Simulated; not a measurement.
Run report: EuSe, single-point calculation

System: EuSe (Fm-3m, 2 atoms in the cell).
Method: DFT PBE+U, scalar-relativistic, plane waves, PAW, Ueff = 5 eV on Eu f, spin-polarised.

It belongs to a series of runs on one base structure; here: coarse mesh, to find the state of the open shells. Figures and captions count atoms from 1; the log counts them from 0 in places.

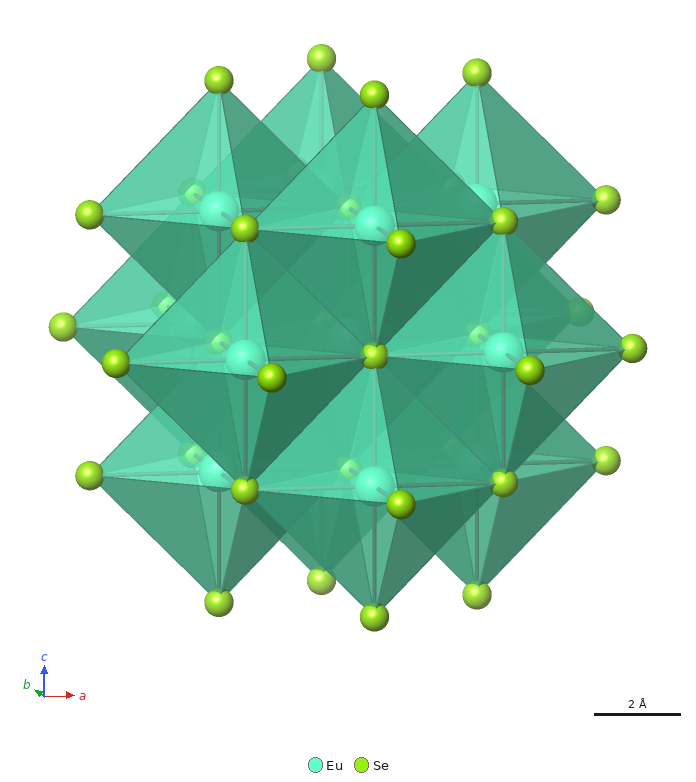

**Figure 1.** The structure as given in the input (polyhedral view of the cell 4 times as large as that of the calculation, set on its symmetry axes, seen slightly off an axis; polyhedra are completed across the faces of the cell). An atom can appear more than once, as a periodic image.

## Input file
```yaml
crystal:
  lattice:
    - [0.0, 3.0890002107, 3.0890002107]
    - [3.0890002107, 0.0, 3.0890002107]
    - [3.0890002107, 3.0890002107, 0.0]
  atoms:
    - { symbol: Eu, position: [0.5, 0.5, 0.5], spin: 7.0 }
    - { symbol: Se, position: [0.0, 0.0, 0.0] }
basis:
  ecutwfc: 420
  ecutrho_ratio: 4
kpoints:
  mp_grid: { grid: [4, 4, 4] }
hamiltonian:
  xc: pbe
  hubbard: { sites: [{ species: Eu, l: f, u_eff: 5.0 }] }
scf:
  occupations: { method: gaussian, width: 0.05 }
output:
  forces: true
  stress: true
  eigenvalues: true
  populations: true
  hubbard: { sites: [{ species: Eu, l: f }] }
magnetization:
  spin_polarized: true
```

Machine: 4 threads of AMD EPYC (Zen 5), 32 GiB of memory available, shared host.

Run as:
```bash
dft run input.yaml --threads 4 --pin off --max-ram 9216MiB --backend cpu --events-out ev --progress --plain --runs-dir out
```

## Output
```
Eu: projections on atomic orbitals take those of the free atom [Kr 4d10] 4f7 5s2 5p6 5d0 6s2, of charge +0.00 (hamiltonian.pseudopotentials.projection_atoms); the dataset's partial waves leave at most 1.0e-3 of an orbital's norm unspanned inside its sphere
Se: projections on atomic orbitals take those of the free atom [Ar] 3d10 4s2 4p4, of charge +0.00 (hamiltonian.pseudopotentials.projection_atoms); the dataset's partial waves leave at most 2.3e-6 of an orbital's norm unspanned inside its sphere
Engine: dft, x86_64-unknown-linux-gnu
Pseudopotentials: kind: paw
Pseudopotential: Eu, paw, valence charge 17, recommended cutoff 420 eV (normal), Eu.paw
Pseudopotential: Se, paw, valence charge 16, recommended cutoff 420 eV (normal), Se.paw
Functional definition: PBE
  parameter kappa = 0.804
  parameter beta = 0.06672455060314922
  exchange = pbe_x(kappa = kappa, mu = beta*pi^2/3)
  correlation = pbe_c(beta = beta)
Crystal: 2 atoms, lattice volume = 58.950 Å³
Basis set: ecut = 420 eV, 1139 PW (Γ), exchange–correlation on 60×60×60 points (8 copies of the dense FFT grid, shifted against one another)
Bands: 27, of which v1, the nominal top of the filled ones, is band 17 counted from 1 (16 counted from 0)
Symmetry: 48 space group operations
Space group: Fm-3m (ITA 225), of the structure as read, at distance tolerance 3.9e-5 Å
Magnetic group: BNS 225.116 (UNI 1618), of the structure as read, at distance tolerance 3.9e-5 Å
k-points: 8 of 64
Non-local potential: Eu, projectors of the file, l = 0: 3, l = 1: 2, l = 2: 2, l = 3: 3
Non-local potential: Se, projectors of the file, l = 0: 2, l = 1: 2, l = 2: 3, l = 3: 1
PAW form: soft (Blöchl's): semilocal exchange-correlation on the pseudo side does not see the compensation charge
PAW one-centre angular grid: Eu, 590 points (default); XC on 64 Gauss nodes
PAW one-centre angular grid: Se, 590 points (default); XC on 64 Gauss nodes
Initial density: superposition of atomic densities (chi_scale 0.1, normalization cell)
Initial wavefunctions: pseudopotential atomic-orbital guess
Functional: x = pbe(κ = 0.804, μ = 0.2195149727645171), c = pbe(β = 0.06672455060314922)
SCF iter   1: F=—  HF=-14237.756142 eV  |F-HF|=—  |Δ(HF+E_count)|=         —  Δρ=4.95e-2 (↑4.95e-2 ↓3.07e-2)  dr2=1.65e0  dr2_m=4.91e-1  M=6.965 μB ∫|m|=7.054 μB  β_m=0.30  ethr=3.10e-3  ⟨swp⟩=6.2  Hψ=1835  notcnv=0  defer=2
preconditioner: auto → none  [insulator: Δε(μ)=0.275 eV  Ē_g=14.083 eV  σ=0.050 eV  W_gap=0.65  n_scr=14 (ndim 8)  ℏωp=22.2 eV  f_vac=0.000  D(μ)=0.49/eV (n_scr^D=0)  ε∞_Penn≈3.5]
SCF iter   2: F=—  HF=-14238.211489 eV  |F-HF|=—  |Δ(HF+E_count)|=   4.55e-1  Δρ=2.49e-2 (↑2.49e-2 ↓1.85e-2)  dr2=2.52e-1  dr2_m=1.93e-1  M=6.979 μB ∫|m|=7.079 μB  β_m=0.40  ethr=3.10e-3  ⟨swp⟩=3.1  Hψ=991  notcnv=0
SCF iter   3: F=—  HF=-14238.911696 eV  |F-HF|=—  |Δ(HF+E_count)|=   7.00e-1  Δρ=1.39e-2 (↑1.39e-2 ↓8.16e-3)  dr2=5.99e-2  dr2_m=5.08e-2  M=7.000 μB ∫|m|=7.130 μB  β_m=0.55  ethr=7.63e-4  ⟨swp⟩=2.8  Hψ=820  notcnv=0
SCF iter   4: F=—  HF=-14239.374271 eV  |F-HF|=—  |Δ(HF+E_count)|=   4.63e-1  Δρ=6.54e-3 (↑6.54e-3 ↓1.98e-3)  dr2=1.74e-2  dr2_m=7.45e-3  M=7.000 μB ∫|m|=7.144 μB  β_m=0.66  ethr=1.81e-4  ⟨swp⟩=3.2  Hψ=916  notcnv=0
SCF iter   5: F=—  HF=-14239.420856 eV  |F-HF|=—  |Δ(HF+E_count)|=   4.66e-2  Δρ=3.64e-3 (↑3.64e-3 ↓1.08e-3)  dr2=6.34e-3  dr2_m=2.40e-3  M=7.000 μB ∫|m|=7.143 μB  β_m=0.74  ethr=5.28e-5  ⟨swp⟩=2.3  Hψ=935  notcnv=0
SCF iter   6: F=—  HF=-14239.426272 eV  |F-HF|=—  |Δ(HF+E_count)|=   5.42e-3  Δρ=7.88e-4 (↑7.88e-4 ↓2.17e-4)  dr2=3.35e-4  dr2_m=8.58e-5  M=7.000 μB ∫|m|=7.131 μB  β_m=0.64  ethr=1.92e-5  ⟨swp⟩=2.6  Hψ=938  notcnv=0
SCF iter   7: F=—  HF=-14239.426240 eV  |F-HF|=—  |Δ(HF+E_count)|=   3.18e-5  Δρ=2.31e-4 (↑2.31e-4 ↓9.69e-5)  dr2=2.95e-5  dr2_m=9.12e-6  M=7.000 μB ∫|m|=7.130 μB  β_m=0.82  ethr=1.02e-6  ⟨swp⟩=2.1  Hψ=867  notcnv=0
Initial density: handed on by an earlier stage of this run
iter 1 solved again at ethr=1.08e-7 eV; its pass at ethr=3.03e-6 eV (dr2=3.58e-5 eV) is discarded
SCF iter   1: F=—  HF=-14239.426243 eV  |F-HF|=—  |Δ(HF+E_count)|=         —  Δρ=2.68e-4 (↑2.68e-4 ↓9.76e-5)  dr2=3.95e-5  dr2_m=1.16e-5  M=7.000 μB ∫|m|=7.130 μB  ethr=1.08e-7  ⟨swp⟩=2.1  Hψ=3281  notcnv=0
iteration 1: the SCF starts in the orbital order of the open f shells that the search before it chose, by its bands or by converging an SCF in each of two, with that order's moments; no other order was found more than 0.2 meV higher (one found slightly lower counts as degenerate)
preconditioner: auto → none  [insulator: Δε(μ)=0.552 eV  Ē_g=13.748 eV  σ=0.050 eV  W_gap=1.00  n_scr=14 (ndim 8)  ℏωp=22.2 eV  f_vac=0.021  D(μ)=0.00/eV (n_scr^D=0)  ε∞_Penn≈3.6]
SCF iter   2: F=—  HF=-14239.426293 eV  |F-HF|=—  |Δ(HF+E_count)|=   5.00e-5  Δρ=4.33e-4 (↑4.33e-4 ↓8.65e-5)  dr2=1.37e-4  dr2_m=1.85e-5  M=7.000 μB ∫|m|=7.130 μB  β_m=0.30  ethr=1.08e-7  ⟨swp⟩=2.6  Hψ=802  notcnv=0
SCF iter   3: F=—  HF=-14239.426236 eV  |F-HF|=—  |Δ(HF+E_count)|=   5.72e-5  Δρ=2.51e-5 (↑2.51e-5 ↓7.70e-6)  dr2=6.69e-7  dr2_m=6.96e-8  M=7.000 μB ∫|m|=7.129 μB  β_m=0.30  ethr=1.08e-7  ⟨swp⟩=2.0  Hψ=723  notcnv=0
SCF iter   4: F=—  HF=-14239.426235 eV  |F-HF|=—  |Δ(HF+E_count)|=   1.08e-7  Δρ=1.42e-5 (↑1.42e-5 ↓6.04e-6)  dr2=1.06e-7  dr2_m=4.16e-8  M=7.000 μB ∫|m|=7.129 μB  β_m=0.43  ethr=3.03e-10  ⟨swp⟩=5.9  Hψ=1849  notcnv=0
SCF iter   5: F=-14239.426235 eV  HF=-14239.426235 eV  |F-HF|=2.18e-8  |Δ(HF+E_count)|=   2.68e-8  Δρ=5.05e-6 (↑5.05e-6 ↓4.43e-6)  dr2=1.47e-9  dr2_m=1.15e-8  M=7.000 μB ∫|m|=7.129 μB  ethr=3.03e-10  ⟨swp⟩=4.4  Hψ=1350  notcnv=0
SCF 1 converged in 5 iterations: F = -14239.426235 eV  dr2 = 1.47e-9
  greatest PAW one-centre occupation: 1.000 electrons in one spin orbital (limit 2), on the Eu atom at site 0 (counted from 0), in its partial waves of l = 0
SCF converged after 12 iterations (7 of them in the search for the orbital order of the open f shells)
Magnetization: 7.0000 μB (20.0000 up, 13.0000 down)
Absolute magnetization: 7.1251 μB (∫|ρ↑−ρ↓|, with the PAW one-centre terms)
Spin contamination: 0.0084 ħ² per cell (⟨S²⟩ above its minimum at these occupations)
Per-site moments (μB) at R_I (Å): [(6.886645175548433, 1.27421258691375), (-0.06002949030604538, 1.27421258691375)]
Free energy (F): -14239.426235 eV
Harris-Foulkes:  -14239.426235 eV  (|F-HF|=2.18e-8)
Internal energy: -14239.426235 eV  (E = F + TS)
E sigma→0 (E₀):  -14239.426235 eV
Fermi energy:    9.835116 eV
--- Per-component energies (eV) ---
  E_band       = -379.903170
  E_kinetic    = 470.365216
  E_local      = -4405.154392  (includes V_loc(G=0)·N_el)
  E_nonlocal   = -115.858771
  E_hartree    = 1998.906630
  E_xc         = -282.035788
  E_vxc        = -301.888984  (∫ρ·V_xc dr)
  E_hubbard    = 0.097330  (on-site DFT+U / exact-exchange correction)
  E_vhub       = -17.273616  (the Hubbard potential's part of the band-sum identity)
  E_paw        = -8302.846064  (= ΣΔE_a)
  E_vpaw       = -7.903235  (= ΣTr[D̂ρ^β])
  E_aug_tail   = -0.000589  (compensation charges beyond the density's cutoff)
  E_ewald      = -3602.899808
  E_smearing   = -0.000000  (= −TS)
  E_closure    = -0.000000  (closes the sum)
  Σ components = -14239.426235   (vs F -14239.426235, Δ=0.00e0)
--- Forces (eV/Å), atoms counted from 1 ---
  atom   1  Eu     0.00000000     0.00000000     0.00000000
  atom   2  Se     0.00000000    -0.00000000    -0.00000000
  max |Σ_I F_I| component: 8.89e-29 eV/Å
--- Stress (GPa, compression-positive) ---
        1.052377       0.000000       0.000000
       -0.000000       1.052377      -0.000000
        0.000000       0.000000       1.052377
  P = ⅓ Tr σ = 1.0524 GPa (10.524 kbar)
--- Band table (eV; the first three rows and the last of 16) ---
  k-point 0 ↑: bands = ["-37.1548", "-37.1548", "-37.1499", "-37.1499", "-37.1499", "-30.4120", "-9.2353", "-9.2353", "-9.2353", "-2.8852", "7.6715", "7.6715", "7.6715", "8.4609", "8.6199", "8.6199", "8.6199", "9.5613", "9.5613", "9.5613", "11.3243", "11.8758", "11.8758", "11.8758", "12.6834", "12.6834", "17.6796"]
  k-point 1 ↑: bands = ["-37.1548", "-37.1548", "-37.1498", "-37.1498", "-37.1498", "-30.4080", "-9.3659", "-9.2431", "-9.2431", "-2.5446", "6.5292", "7.4572", "7.4572", "8.4895", "8.5573", "8.5573", "8.6221", "8.7664", "8.8733", "8.8733", "12.0968", "12.7977", "12.7977", "13.8610", "14.5193", "14.5193", "18.6414"]
  k-point 2 ↑: bands = ["-37.1549", "-37.1549", "-37.1498", "-37.1498", "-37.1498", "-30.4039", "-9.4885", "-9.2511", "-9.2511", "-2.1887", "5.5627", "7.1836", "7.1836", "8.4794", "8.4979", "8.4979", "8.5880", "8.5880", "8.6244", "8.6249", "13.4180", "13.9956", "14.2129", "14.2129", "17.1346", "17.1346", "17.1461"]
  k-point 7 ↓: bands = ["-37.1658", "-37.1657", "-37.1608", "-37.1608", "-37.1608", "-27.2656", "-7.0599", "-7.0599", "-7.0408", "-2.3587", "7.0231", "7.3121", "7.3121", "13.1235", "13.1235", "14.7076", "15.3666", "16.3604", "17.9743", "17.9743", "18.2208", "18.2739", "18.2873", "18.2873", "18.2948", "18.6513", "18.7647"]
Occupation matrices written to [file]
--- Löwdin populations: 2 sites ---
  site symbol       q [e]    m [muB]
     0     Eu     16.6711     7.0761
     1     Se     16.3008    -0.0821
  spilling = 0.000850 (of n_electrons = 33.000000)
--- Occupation matrices: 1 shell (run DFT+U table (all-electron-ortho-atomic); ε = 9.42e-4) ---
  Eu0 f_4F: site group Oh (m-3m)
  Eu0 f_4F up     Tr n = 6.9741  λ = 0.995 0.995 0.995 0.997 0.997 0.997 0.997  [3× z3 0.33 (T1u 1.00) T1u(1.00) | 4× z(x2-y2) 0.25 (T2u 0.75) T2u(0.75)]
  Eu0 f_4F dn     Tr n = 0.0132  λ = 0.000 0.001 0.001 0.001 0.003 0.003 0.003  [xyz 1.00 (A2u 1.00) A2u(1.00) | 3× z(x2-y2) 0.33 (T2u 1.00) T2u(1.00) | 3× z3 0.33 (T1u 1.00) T1u(1.00)]
  Tr n, λ and their labels are of the run-group-symmetrised matrices; stabiliser: 48 of 96 elements of G0×{1,Θ} (closed), max defect 3.9e-15 at τ = 2.0e-4
```

## File populations.tsv
```
# site	symbol	l	j	q_up	q_dn
# orbitals = lowdin
# n_electrons = 33.000000
# spilling = 0.000850
# projection_atom_Eu: [Kr 4d10] 4f7 5s2 5p6 5d0 6s2
# projection_atom_Se: [Ar] 3d10 4s2 4p4
0	Eu	0_5S	-	0.980419	0.983104
0	Eu	0_6S	-	0.192358	0.178476
0	Eu	1_5P	-	2.993353	2.989045
0	Eu	2_5D	-	0.730533	0.629815
0	Eu	3_4F	-	6.976936	0.017087
1	Se	0_4S	-	0.821535	0.826093
1	Se	1_4P	-	2.287896	2.365424
1	Se	2_3D	-	4.999940	4.999929
```

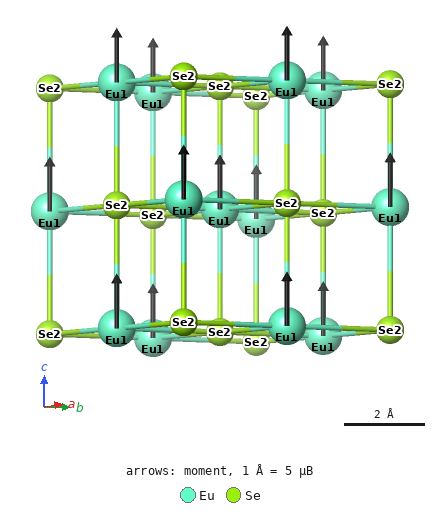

**Figure 2.** Magnetic moments of the sites as black arrows (ball-and-stick view of the cell 4 times as large as that of the calculation, set on its symmetry axes, seen at an oblique angle; atoms are numbered from 1 in the order of the input); small moments hardly show. The run is collinear, so the axis drawn is arbitrary. Site moments: Eu1 (6.89 μB); Se2 (−0.06 μB). They are counted near the atoms and needn't add up to the moment of the cell.

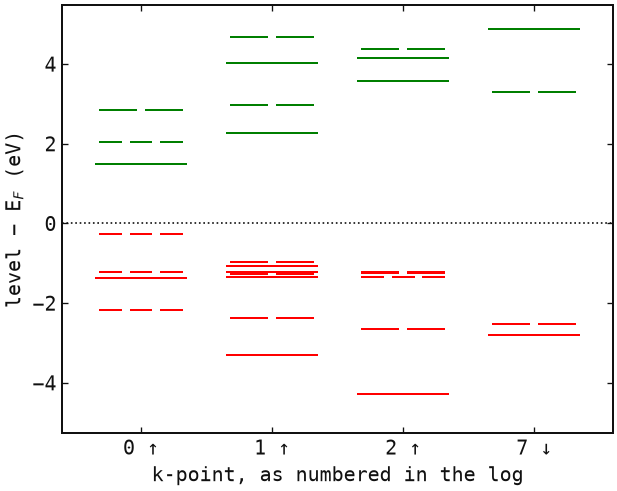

**Figure 3.** Kohn–Sham levels near the Fermi level (dotted) at the few k-points that the log prints; levels within 0.02 eV of each other stand side by side. Among these points the highest filled and lowest empty levels are 1.76 eV apart; the gap on the full mesh, 0.55 eV, has an edge at a point that isn't printed.

## Summary

- outcome: converged
- space group (tolerance 0.01 Å): Fm-3m (225)
- electrons treated: 33
- free energy: −14239.4262 eV
- Fermi energy: 9.835 eV
- gap on the k-point mesh: 0.55 eV
- net moment of the cell: 7.00 μB
- integrated absolute moment: 7.13 μB
- pressure: 1.05 GPa
- largest force (length of the vector): under 0.001 eV/Å
- wall time: 1.2 s (CPU time 3.5 s)
- peak memory: 0.45 GiB

## Notes

The program warns: the state was not tested for a lower one. DFT+U on an f shell has many self-consistent states, and spin–orbit coupling is left out here.
